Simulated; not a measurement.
# ClF3Ti: molecular dynamics, part 2 of 2

Purpose: to follow the molecule's vibrations and see whether its bonds hold. The start is relaxed first. Runs: 250 steps of 2 fs under a Langevin thermostat, set from 2000 K to 500 K by a schedule; 40 steps of 8 fs under a Nosé-Hoover thermostat at 1500 K.

RKS PBE0/def2-SVP. Earlier steps stand in the parts before.

### 7 Frames from the trajectory

Extended XYZ, with forces in eV/Å:

```xyz
5
time_fs=62.0 T=1405 dE=0.3498
Ti    0.160    0.266    0.197    0.032   -1.942   -1.423
Cl   -0.214    0.250    2.288    0.037    0.607    1.164
F     1.749   -0.320   -0.232   -0.422    0.564    0.254
F    -0.497    1.408   -0.912    0.142    0.662    0.171
F    -0.840   -1.083   -0.179    0.211    0.109   -0.165
5
time_fs=124.0 T=1090 dE=0.2900
Ti   -0.070    0.057    0.254   -1.346    0.214   -2.086
Cl   -0.146    0.564    2.295   -0.360    0.146    1.405
F     1.523   -0.363   -0.008    1.642   -0.860   -0.193
F    -0.061    1.555   -0.631   -0.514   -0.441    0.209
F    -1.117   -1.208   -0.432    0.578    0.942    0.664
5
time_fs=188.0 T=1184 dE=0.1016
Ti   -0.069    0.162    0.015    0.724    1.995    0.339
Cl   -0.397    0.413    2.159    0.240   -0.025   -0.063
F     1.444   -0.521   -0.450    0.092   -0.145    0.068
F    -0.277    1.702   -0.779    0.221   -0.600    0.353
F    -1.367   -0.752   -0.500   -1.277   -1.225   -0.696
5
time_fs=250.0 T=903 dE=0.5323
Ti   -0.173    0.278   -0.095   -1.851   -3.062   -1.538
Cl   -0.502   -0.098    2.054    0.172    0.663   -0.290
F     1.180   -0.754   -0.463   -0.777    0.631    0.188
F     0.134    1.687   -1.042   -0.110    0.291    0.571
F    -1.672   -0.530   -0.811    2.567    1.477    1.069
5
time_fs=312.0 T=1667 dE=0.2749
Ti   -0.162    0.060   -0.439    0.761   -0.465    2.237
Cl   -0.321   -0.294    1.709    0.000    0.023   -0.056
F     1.016   -1.093   -0.904    0.168   -0.606   -0.765
F     0.532    1.591   -0.560    0.474    1.248   -0.380
F    -1.783    0.103   -0.909   -1.403   -0.200   -1.036
5
time_fs=376.0 T=1566 dE=0.4666
Ti    0.054   -0.107   -0.809    1.144   -0.205   -0.223
Cl   -0.269   -0.669    1.349    0.314   -0.032   -1.262
F     0.730   -1.307   -2.029   -0.787    1.840    2.108
F     0.928    1.441   -0.610   -0.934   -1.792   -0.616
F    -1.545    0.144   -1.367    0.263    0.189   -0.007
5
time_fs=438.0 T=807 dE=0.3285
Ti    0.077   -0.122   -1.247   -1.920   -1.064    1.389
Cl   -0.109   -1.064    0.875   -0.085    0.881   -1.599
F     0.822   -1.370   -2.108    0.146   -0.536   -0.609
F     1.285    1.046   -1.170    0.639    1.087    0.032
F    -1.399    0.409   -2.083    1.221   -0.367    0.787
5
time_fs=500.0 T=624 dE=0.0988
Ti    0.218   -0.177   -1.465    2.198   -1.485    0.377
Cl   -0.117   -1.141    0.446   -0.031    0.091    0.177
F     0.861   -1.463   -2.474   -0.312    0.868    0.324
F     1.314    1.155   -1.300   -0.132   -0.157   -0.086
F    -1.257    0.350   -2.039   -1.723    0.684   -0.792
```

Reading of run 1. Under a schedule from 2000 to 500 K over 500 fs, the atoms average 524 K over the last tenth of the run. Such a rate, of order 10^15 K/s, is far beyond any furnace or quench. No bond forms or breaks.

### 8 Run 2

40 steps of 8 fs under a Nosé-Hoover thermostat at 1500 K, from the relaxed start.

input.yaml

```yaml
crystal:
  periodic: [false, false, false]
  atoms:
    - { symbol: Ti, position_ang: [0.000426, 0.0, 0.023133] }
    - { symbol: Cl, position_ang: [0.000113, 0.0, 2.197254] }
    - { symbol: F, position_ang: [1.620355, 0.0, -0.559342] }
    - { symbol: F, position_ang: [-0.809497, 1.402798, -0.559623] }
    - { symbol: F, position_ang: [-0.809497, -1.402798, -0.559623] }
basis:
  gaussian: { orbitals: def2-SVP }
hamiltonian:
  xc: pbe0
md:
  timestep: 8.0
  n_steps: 40
  ensemble: nvt_nose_hoover
  temperature: 1500.0
  initial_velocities: maxwell_boltzmann
  seed: 488921
  nose_hoover: { tau: 300.0, chain_length: 3 }
```

Command:

```sh
$ dft run input.yaml --threads 2 --pin off --max-ram 3072MiB --backend cpu --events-out ev --progress --plain --runs-dir out
```

Log, shortened:

```text
Warning: RAYON_NUM_THREADS=2 ignored (pool sized by the plan → 2); use --threads N
[...]
Functional definition: PBE0
[...]
982 factors; integrals over basis functions are off by at most 1.7e-4 eV
[...]
mean field -43765.51936931 eV, -1608.3531714875 hartree, gradient 2.5e-5 eV, S^2 0.000000; 0 other end points of the search recorded, 0 dependent functions left out
[...]
reference -43765.51944967 eV, -1608.3531744407 hartree; 33, 33 occupied and 58, 58 virtual orbitals, 982 factors
md step     0: t =     0.00 fs  T =  1500.0 K  F+E_penalty+E_count = -43765.51936931 eV  E_kin = 0.581670 eV  conserved = -43764.93769931 eV  (30 SCF iters)
[...]
md step    10: t =    80.00 fs  T =  1119.2 K  F+E_penalty+E_count = -43765.34115254 eV  E_kin = 0.433994 eV  conserved = -43764.91638188 eV  (41 SCF iters)
[...]
md step    30: t =   240.00 fs  T =  1122.4 K  F+E_penalty+E_count = -43765.24386143 eV  E_kin = 0.435251 eV  conserved = -43764.92554133 eV  (34 SCF iters)
[...]
md step    39: t =   312.00 fs  T =  1700.4 K  F+E_penalty+E_count = -43765.36707241 eV  E_kin = 0.659381 eV  conserved = -43764.91770166 eV  (41 SCF iters)
[...]
md step    40: t =   320.00 fs  T =  1179.9 K  F+E_penalty+E_count = -43765.13968975 eV  E_kin = 0.457558 eV  conserved = -43764.90887737 eV  (32 SCF iters)
Total energy: -43765.13976967 eV, -1608.3392214581 hartree
Atom 0 at     0.089311    -0.082890    -0.052868 Å, force    -1.000282     1.492314     2.058635 eV/Å
Atom 1 at    -0.025043     0.091863     2.248538 Å, force     0.393716    -0.282095    -1.681876 eV/Å
Atom 2 at     1.702788     0.083647    -0.701602 Å, force    -0.609511    -0.384211     0.088564 eV/Å
Atom 3 at    -0.864960     1.305676    -0.461420 Å, force     0.685490    -0.521331    -0.145441 eV/Å
Atom 4 at    -1.013476    -1.351893    -0.419771 Å, force     0.530587    -0.304677    -0.319882 eV/Å
Dipole moment:     0.147349    -0.158039    -0.232974 e Å
```

It took 2 min on 2 threads of Arm Neoverse V1, shared host; peak memory 0.2 GiB.

### 9 What the atoms did

One step in 2; energies are changes from step 0:

| time (fs) | T (K) | potential energy change (meV/atom) | conserved energy change (meV/atom) |
| --- | --- | --- | --- |
| 0.0 | 1500 | 0.0 | 0.00 |
| 16.0 | 895 | 51.7 | 4.69 |
| 32.0 | 410 | 89.4 | 4.71 |
| 48.0 | 130 | 113.1 | 6.53 |
| 64.0 | 870 | 52.4 | 2.81 |
| 80.0 | 1119 | 35.6 | 4.26 |
| 96.0 | 1142 | 32.8 | 1.78 |
| 112.0 | 476 | 88.5 | 4.76 |
| 128.0 | 550 | 83.3 | 4.58 |
| 144.0 | 1049 | 45.3 | 3.59 |
| 160.0 | 998 | 53.1 | 5.12 |
| 176.0 | 630 | 84.5 | 5.83 |
| 192.0 | 490 | 97.7 | 6.86 |
| 208.0 | 1077 | 51.2 | 3.41 |
| 224.0 | 1381 | 30.4 | 2.17 |
| 240.0 | 1122 | 55.1 | 2.43 |
| 256.0 | 316 | 124.3 | 6.60 |
| 272.0 | 410 | 118.9 | 7.18 |
| 288.0 | 1089 | 69.3 | 6.82 |
| 304.0 | 1919 | 7.4 | 2.03 |
| 320.0 | 1180 | 75.9 | 5.76 |

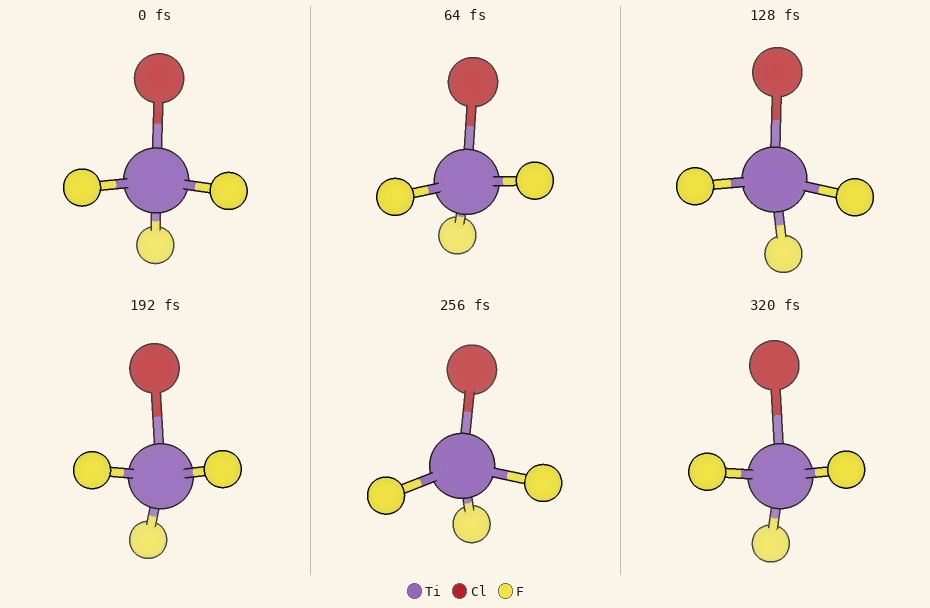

The system at six times, viewed from a free direction. Sticks join atoms within a bonding distance in each frame.

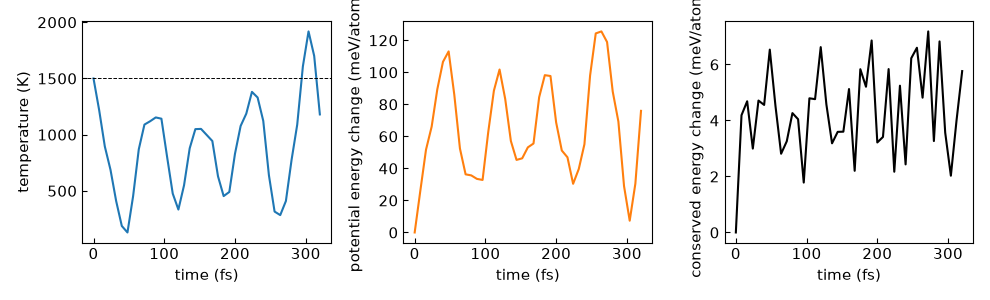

Traces against time; each panel has its own scale. The dashed line is the set temperature.

### 10 Frames from the trajectory

Extended XYZ, with forces in eV/Å:

```xyz
5
time_fs=40.0 T=188 dE=0.5327
Ti    0.036   -0.021   -0.058   -0.395   -0.089    1.851
Cl    0.092   -0.065    2.178   -0.312    0.161   -0.878
F     1.758    0.188   -0.266   -0.453   -0.408   -0.764
F    -0.895    1.244   -0.721    0.241    0.758   -0.012
F    -1.122   -1.258   -0.451    0.918   -0.421   -0.198
5
time_fs=80.0 T=1119 dE=0.1782
Ti   -0.051    0.031    0.058    0.425   -1.068   -1.565
Cl    0.065   -0.066    2.142   -0.140    0.193    1.856
F     1.583    0.072   -0.459    0.274   -0.197   -0.165
F    -0.722    1.381   -0.728   -0.671    0.882   -0.103
F    -0.851   -1.410   -0.477    0.112    0.190   -0.023
5
time_fs=120.0 T=334 dE=0.5087
Ti   -0.060    0.048    0.011    1.183   -1.946    1.088
Cl   -0.039    0.014    2.322    0.065    0.066   -1.709
F     1.453   -0.162   -0.786    0.154    0.772    0.558
F    -0.681    1.544   -0.532   -0.512    0.216   -0.305
F    -0.545   -1.529   -0.565   -0.890    0.891    0.367
5
time_fs=160.0 T=998 dE=0.2657
Ti    0.092   -0.050    0.046   -0.080   -1.319   -1.221
Cl   -0.104    0.101    2.140    0.388   -0.252    1.532
F     1.616   -0.003   -0.792   -0.029   -0.025    0.377
F    -0.784    1.330   -0.322   -0.677    1.296   -0.854
F    -0.867   -1.390   -0.516    0.398    0.299    0.166
5
time_fs=200.0 T=830 dE=0.3435
Ti    0.085   -0.081   -0.024   -0.796   -0.209    1.067
Cl    0.007    0.068    2.161    0.192   -0.152   -0.307
F     1.735    0.139   -0.540   -0.322   -0.397   -0.225
F    -0.865    1.232   -0.498   -0.056    1.006   -0.417
F    -1.095   -1.294   -0.455    0.982   -0.248   -0.119
5
time_fs=240.0 T=1122 dE=0.2755
Ti   -0.135    0.054    0.018    0.486   -0.772    0.720
Cl    0.203   -0.035    2.231   -0.654    0.288   -0.689
F     1.513   -0.027   -0.381    0.354    0.057   -0.541
F    -0.762    1.427   -0.840   -0.139   -0.205    0.390
F    -0.785   -1.470   -0.508   -0.046    0.632    0.120
5
time_fs=280.0 T=775 dE=0.4399
Ti   -0.152    0.078    0.089    0.744   -0.493   -1.014
Cl    0.166   -0.029    2.215   -0.268    0.256    0.722
F     1.410   -0.124   -0.525    1.079    0.476   -0.103
F    -0.717    1.429   -0.838   -0.440    0.163    0.348
F    -0.617   -1.449   -0.516   -1.115   -0.402    0.046
5
time_fs=320.0 T=1180 dE=0.3797
Ti    0.089   -0.083   -0.053   -1.000    1.492    2.059
Cl   -0.025    0.092    2.248    0.394   -0.282   -1.682
F     1.703    0.084   -0.702   -0.610   -0.384    0.089
F    -0.865    1.306   -0.461    0.685   -0.521   -0.145
F    -1.014   -1.352   -0.420    0.531   -0.305   -0.320
```

Reading of run 2. Against a set 1500 K the second half averages 970 K with a spread of 451 K. The conserved energy strays from its start by at most 7.18 meV/atom, 10 % of the mean kinetic energy, which is poor: the step of 8 fs is too long for the fastest motion. The bonds all hold.

### 11 Summary of results

This closing draws on all 2 parts.

```
                                     quantity                                    value
                      relaxation of the start                  3 moves, 0.850 eV lower
                                run 1: length                        250 steps of 2 fs
      run 1: temperature, first and last step                           1600 and 624 K
              run 1: temperature, second half          mean 1182 K, from 438 to 1862 K
         run 1: potential energy, second half  +70 meV/atom from this run's first step
                run 1: bonds formed or broken                                        0
                                run 2: length                         40 steps of 8 fs
      run 2: temperature, first and last step                          1500 and 1180 K
              run 2: temperature, second half           mean 970 K, from 284 to 1919 K
         run 2: potential energy, second half  +69 meV/atom from this run's first step
run 2: largest change of the conserved energy                            7.18 meV/atom
                run 2: bonds formed or broken                                        0
```

Mean temperatures of the second halves: 1182 K, 970 K. No bond formed or broke in any run. 320 fs on 5 atoms is far too short and small for converged averages.
